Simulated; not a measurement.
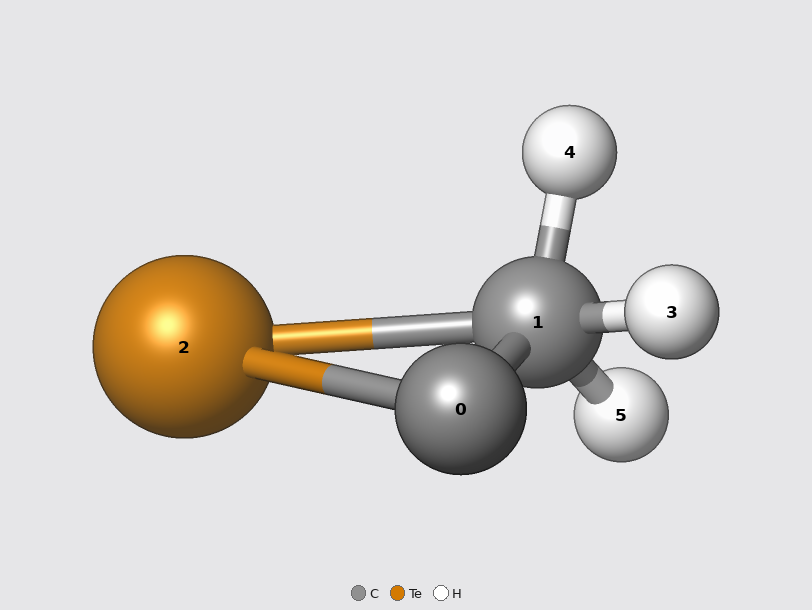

The structure as it stands in the input. Atoms are numbered from 0, in the order of the input.

The calculation was set up as follows.

```yaml
crystal:
  periodic: [false, false, false]
  atoms:
    - {symbol: C, position_ang: [-0.251276, -0.793279, -0.622716]}
    - {symbol: C, position_ang: [-0.080914, 0.536243, -0.112894]}
    - {symbol: Te, position_ang: [1.578281, -0.686207, 0.761058]}
    - {symbol: H, position_ang: [-0.802002, 0.663946, -0.879265]}
    - {symbol: H, position_ang: [0.428651, 1.276883, -0.728196]}
    - {symbol: H, position_ang: [-0.713274, 0.984943, 0.664307]}
basis:
  gaussian: {orbitals: def2-SVPD}
total_charge: -1
hamiltonian: {xc: pbe, dispersion: d4}
relax: {f_tol: 0.03, max_steps: 250}
```

It was started with:

```sh
dft run in.yaml --threads 2 --pin off --events-out ev --progress --plain --max-ram 4352MiB
```

Result (its end):

```
mean field -9410.01689481 eV, -345.8117425458 hartree, gradient 2.8e-5 eV, S^2 0.000000; 2 other end points of the search recorded, 0 dependent functions left out
the calculation of the forces begins
reference -9410.01694223 eV, -345.8117442883 hartree; 20, 20 occupied and 79, 79 virtual orbitals, 910 factors
Total energy: -9410.15266149 eV, -345.8167318793 hartree
Atom 0 at    -0.052073    -0.746184     0.107216 Å, force    -0.001949     0.007967    -0.000604 eV/Å
Atom 1 at    -0.324739     0.687762    -0.281206 Å, force    -0.003368     0.002054     0.000522 eV/Å
Atom 2 at     1.951985    -1.152679     0.414974 Å, force    -0.002723     0.001196    -0.002238 eV/Å
Atom 3 at    -0.913453     0.683407    -1.230275 Å, force     0.009929    -0.005701    -0.007339 eV/Å
Atom 4 at     0.536615     1.399398    -0.394651 Å, force    -0.009701    -0.005094     0.001715 eV/Å
Atom 5 at    -1.038869     1.110823     0.466237 Å, force     0.007811    -0.000422     0.007945 eV/Å
Dipole moment:     0.268720     0.211716    -0.023678 e Å
```

Cost: the calculation behind this (6 atoms in its input) took 22 s on 2 threads of Arm Neoverse V1. The host was shared, and the program was a development build.
